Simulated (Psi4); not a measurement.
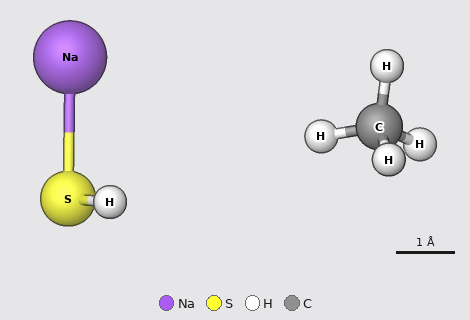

Figure 1. The structure as given in the input (ball-and-stick view, seen at a tilt). Sticks mark near contacts. Bond lengths as drawn: C–H 1.09 Å, H–S 1.34 Å and Na–S 2.48 Å.

Interaction calculation, with input and output: CH$_{5}$NaS (part 1 of 2)

System: CH$_{5}$NaS, SMILES [Na][SH].C.
Method: SAPT2/cc-pVDZ, RHF (Psi4 1.11).

**The input (run.py)**
```python
import psi4

psi4.set_memory(1600000000)
psi4.set_num_threads(1)
psi4.set_output_file('output.dat', False)

mol = psi4.geometry("""
0 1
Na     1.526470    -0.185100     0.807100
S     -0.544430     0.700900    -0.219000
H     -0.982030    -0.515800    -0.588100
--
0 1
C      1.257740    -3.159520    -4.052150
H      1.039280    -2.360630    -3.344060
H      1.579070    -2.727410    -4.999420
H      0.361650    -3.758680    -4.211590
H      2.050890    -3.791320    -3.653390
units angstrom
symmetry c1
no_reorient
no_com
""")

psi4.set_options({
    'basis': 'cc-pVDZ',
    'reference': 'rhf',
    'scf_type': 'df',
    'freeze_core': 'true',
})

e_tot = psi4.energy("sapt2", molecule=mol)
print(f'sapt2 energy: {e_tot:.10f} Eh')
for k, v in sorted(psi4.core.scalar_variables().items()):
    print(f'{k:45s} {v:18.10f}')
```

Hardware: 1 thread of AMD EPYC (Zen 3), 192 GiB of memory available, shared host.

Run as:
```bash
python run.py
```

**Log**
```
Psi4 1.11 release

   => Loading Basis Set <=

    Name: CC-PVDZ
    Role: ORBITAL
    Keyword: BASIS

   => Loading Basis Set <=

    Name: CC-PVDZ
    Role: ORBITAL
    Keyword: BASIS

  //>>>>>>>>>>>>>>>>>>>>>>>>>>>>>>>>>>>//
  //              Dimer HF             //
  //<<<<<<<<<<<<<<<<<<<<<<<<<<<<<<<<<<<//

   => Loading Basis Set <=

    Name: CC-PVDZ
    Role: ORBITAL
    Keyword: BASIS

         ---------------------------------------------------------
                                   SCF
                              RHF Reference
                        1 Threads,   1525 MiB Core
         ---------------------------------------------------------

  ==> Geometry <==

    Molecular point group: c1
    Full point group: C1

    Geometry (in Angstrom), charge = 0, multiplicity = 1:

       Center              X                  Y                   Z               Mass
    ------------   -----------------  -----------------  -----------------  -----------------
         NA           1.526470000000    -0.185100000000     0.807100000000    22.989769282000
         S           -0.544430000000     0.700900000000    -0.219000000000    31.972071174400
         H           -0.982030000000    -0.515800000000    -0.588100000000     1.007825032230
         C            1.257740000000    -3.159520000000    -4.052150000000    12.000000000000
         H            1.039280000000    -2.360630000000    -3.344060000000     1.007825032230
         H            1.579070000000    -2.727410000000    -4.999420000000     1.007825032230
         H            0.361650000000    -3.758680000000    -4.211590000000     1.007825032230
         H            2.050890000000    -3.791320000000    -3.653390000000     1.007825032230

  Running in c1 symmetry.

  Rotational constants: A =      0.17679  B =      0.03640  C =      0.03101 [cm^-1]
  Rotational constants: A =   5300.04305  B =   1091.18889  C =    929.69228 [MHz]
  Nuclear repulsion =   85.474151584993635

  Charge       = 0
  Multiplicity = 1
  Electrons    = 38
  Nalpha       = 19
  Nbeta        = 19

  ==> Algorithm <==

  SCF Algorithm Type is DF.
  DIIS enabled.
  MOM disabled.
  Fractional occupation disabled.
  Guess Type is SAD.
  Energy threshold   = 1.00e-08
  Density threshold  = 1.00e-08
  Integral threshold = 1.00e-12

  ==> Primary Basis <==

  Basis Set: CC-PVDZ
    Blend: CC-PVDZ
    Number of shells: 37
    Number of basis functions: 75
    Number of Cartesian functions: 78
    Spherical Harmonics?: true
    Max angular momentum: 2

   => Loading Basis Set <=

    Name: (CC-PVDZ AUX)
    Role: JKFIT
    Keyword: DF_BASIS_SCF

  ==> Integral Setup <==

  DFHelper Memory: AOs need 0.018 GiB; user supplied 1.118 GiB.
  SCF_SUBTYPE=INCORE selected. In-core MEM_DF algorithm will be used.
  Using in-core AOs.

  ==> MemDFJK: Density-Fitted J/K Matrices <==

    J tasked:                   Yes
    K tasked:                   Yes
    wK tasked:                   No
    Memory [MiB]:              1144
    Algorithm:                 Core
    Schwarz Cutoff:           1E-12
    Mask sparsity (%):       9.0311
    Fitting Condition:        1E-10

   => Auxiliary Basis Set <=

  Basis Set: (CC-PVDZ AUX)
    Blend: CC-PVDZ-JKFIT + DEF2-UNIVERSAL-JKFIT
    Number of shells: 139
    Number of basis functions: 409
    Number of Cartesian functions: 473
    Spherical Harmonics?: true
    Max angular momentum: 4

  Minimum eigenvalue in the overlap matrix is 7.4254966806E-03.
  Reciprocal condition number of the overlap matrix is 1.4800450785E-03.
    Using symmetric orthogonalization.

  ==> Pre-Iterations <==

  SCF Guess: Superposition of Atomic Densities via on-the-fly atomic UHF (no occupation information).

   -------------------------
    Irrep   Nso     Nmo
   -------------------------
     A         75      75
   -------------------------
    Total      75      75
   -------------------------

  ==> Iterations <==

                           Total Energy        Delta E     RMS |[F,P]|

   @DF-RHF iter SAD:  -599.19553709638285   -5.99196e+02   0.00000e+00
   @DF-RHF iter   1:  -600.08263066472887   -8.87094e-01   5.39641e-03 DIIS/ADIIS
   @DF-RHF iter   2:  -600.18586188788981   -1.03231e-01   2.19694e-03 DIIS/ADIIS
   @DF-RHF iter   3:  -600.20102793599563   -1.51660e-02   3.36260e-04 DIIS/ADIIS
   @DF-RHF iter   4:  -600.20195256924376   -9.24633e-04   5.20122e-05 DIIS
   @DF-RHF iter   5:  -600.20197944493998   -2.68757e-05   1.26730e-05 DIIS
   @DF-RHF iter   6:  -600.20198134197801   -1.89704e-06   4.39066e-06 DIIS
   @DF-RHF iter   7:  -600.20198173894812   -3.96970e-07   1.28509e-06 DIIS
   @DF-RHF iter   8:  -600.20198176571751   -2.67694e-08   3.97392e-07 DIIS
   @DF-RHF iter   9:  -600.20198176837471   -2.65720e-09   1.12532e-07 DIIS
   @DF-RHF iter  10:  -600.20198176861572   -2.41016e-10   2.22277e-08 DIIS
   @DF-RHF iter  11:  -600.20198176862061   -4.88853e-12   4.23749e-09 DIIS
  Energy and wave function converged.

  ==> Post-Iterations <==

    Orbital Energies [Eh]
    ---------------------

    Doubly Occupied:

       1A    -91.845598     2A    -40.493798     3A    -11.216343
       4A     -8.847271     5A     -6.529712     6A     -6.527400
       7A     -6.526541     8A     -2.816477     9A     -1.538629
      10A     -1.538181    11A     -1.537773    12A     -0.942569
      13A     -0.835844    14A     -0.543779    15A     -0.542685
      16A     -0.542610    17A     -0.438055    18A     -0.297451
      19A     -0.280988

    Virtual:

      20A     -0.012684    21A      0.033892    22A      0.040557
      23A      0.065858    24A      0.112493    25A      0.145209
      26A      0.149495    27A      0.204926    28A      0.209193
      29A      0.230624    30A      0.240286    31A      0.266294
      32A      0.273377    33A      0.275092    34A      0.281074
      35A      0.289114    36A      0.335878    37A      0.393380
      38A      0.590089    39A      0.590679    40A      0.599384
      41A      0.635102    42A      0.834295    43A      0.844478
      44A      0.888629    45A      0.888630    46A      0.889279
      47A      0.898631    48A      0.910048    49A      0.939747
      50A      0.951944    51A      0.966070    52A      1.010579
      53A      1.131391    54A      1.131609    55A      1.189321
      56A      1.272710    57A      1.363461    58A      1.685623
      59A      1.685811    60A      1.687100    61A      1.781553
      62A      1.783569    63A      1.894132    64A      1.894250
      65A      1.897176    66A      2.211252    67A      2.212141
      68A      2.214536    69A      2.437545    70A      2.544226
      71A      2.544264    72A      2.755685    73A      2.794982
      74A      2.795706    75A      2.803609

    Final Occupation by Irrep:
              A
    DOCC [    19 ]
    NA   [    19 ]
    NB   [    19 ]

  @DF-RHF Final Energy:  -600.20198176862061

   => Energetics <=

    Nuclear Repulsion Energy =             85.4741515849936349
    One-Electron Energy =               -1003.6688591946328870
    Two-Electron Energy =                 317.9927258410187392
    Total Energy =                       -600.2019817686204988

Computation Completed

Properties will be evaluated at   0.000000,   0.000000,   0.000000 [a0]

Properties computed using the SCF density matrix

 Multipole Moments:

 ------------------------------------------------------------------------------------
     Multipole            Electronic (a.u.)      Nuclear  (a.u.)        Total (a.u.)
 ------------------------------------------------------------------------------------

 L = 1.  Multiply by 2.5417464519 to convert [e a0] to [Debye]
 Dipole X            :        -34.3362704           37.1814765            2.8452060
 Dipole Y            :         41.8933492          -43.3364467           -1.4430975
 Dipole Z            :         68.9159999          -67.5300434            1.3859565
 Magnitude           :                                                    3.4783047

 ------------------------------------------------------------------------------------

	total time  =          2 seconds =       0.03 minutes

  //>>>>>>>>>>>>>>>>>>>>>>>>>>>>>>>>>>>//
  //            Monomer A HF           //
  //<<<<<<<<<<<<<<<<<<<<<<<<<<<<<<<<<<<//

  ==> Geometry <==

    Molecular point group: c1
    Full point group: C1

    Geometry (in Angstrom), charge = 0, multiplicity = 1:

       Center              X                  Y                   Z               Mass
    ------------   -----------------  -----------------  -----------------  -----------------
         NA           1.526470000000    -0.185100000000     0.807100000000    22.989769282000
         S           -0.544430000000     0.700900000000    -0.219000000000    31.972071174400
         H           -0.982030000000    -0.515800000000    -0.588100000000     1.007825032230
      Gh(C)           1.257740000000    -3.159520000000    -4.052150000000    12.000000000000
      Gh(H)           1.039280000000    -2.360630000000    -3.344060000000     1.007825032230
      Gh(H)           1.579070000000    -2.727410000000    -4.999420000000     1.007825032230
      Gh(H)           0.361650000000    -3.758680000000    -4.211590000000     1.007825032230
      Gh(H)           2.050890000000    -3.791320000000    -3.653390000000     1.007825032230

  Running in c1 symmetry.

  Rotational constants: A =      0.17679  B =      0.03640  C =      0.03101 [cm^-1]
  Rotational constants: A =   5300.04305  B =   1091.18889  C =    929.69228 [MHz]
  Nuclear repulsion =   45.938957895791965

  Charge       = 0
  Multiplicity = 1
  Electrons    = 28
  Nalpha       = 14
  Nbeta        = 14

  ==> Iterations <==

                           Total Energy        Delta E     RMS |[F,P]|

   @DF-RHF iter SAD:  -559.50179522478663   -5.59502e+02   0.00000e+00
   @DF-RHF iter   1:  -559.93488359902699   -4.33088e-01   3.83644e-03 DIIS/ADIIS
   @DF-RHF iter   2:  -559.99410394627284   -5.92203e-02   1.62428e-03 DIIS/ADIIS
   @DF-RHF iter   3:  -560.00268911022829   -8.58516e-03   1.97297e-04 DIIS/ADIIS
   @DF-RHF iter   4:  -560.00308706829367   -3.97958e-04   4.93749e-05 DIIS
   @DF-RHF iter   5:  -560.00311837397976   -3.13057e-05   9.54517e-06 DIIS
   @DF-RHF iter   6:  -560.00311966158449   -1.28760e-06   3.22816e-06 DIIS
   @DF-RHF iter   7:  -560.00311990970033   -2.48116e-07   8.51105e-07 DIIS
   @DF-RHF iter   8:  -560.00311992595130   -1.62510e-08   1.87870e-07 DIIS
   @DF-RHF iter   9:  -560.00311992656452   -6.13227e-10   5.18467e-08 DIIS
   @DF-RHF iter  10:  -560.00311992660465   -4.01315e-11   1.17725e-08 DIIS
   @DF-RHF iter  11:  -560.00311992660750   -2.84217e-12   1.86208e-09 DIIS
  Energy and wave function converged.

  ==> Post-Iterations <==

    Final Occupation by Irrep:
              A
    DOCC [    14 ]
    NA   [    14 ]
    NB   [    14 ]

  @DF-RHF Final Energy:  -560.00311992660750
```

Cost: the Psi4 run behind this (8 atoms in its input) needed 9.3 s of wall time on one thread of AMD EPYC 7R43 (Zen 3). The machine was shared, so the time is rough.
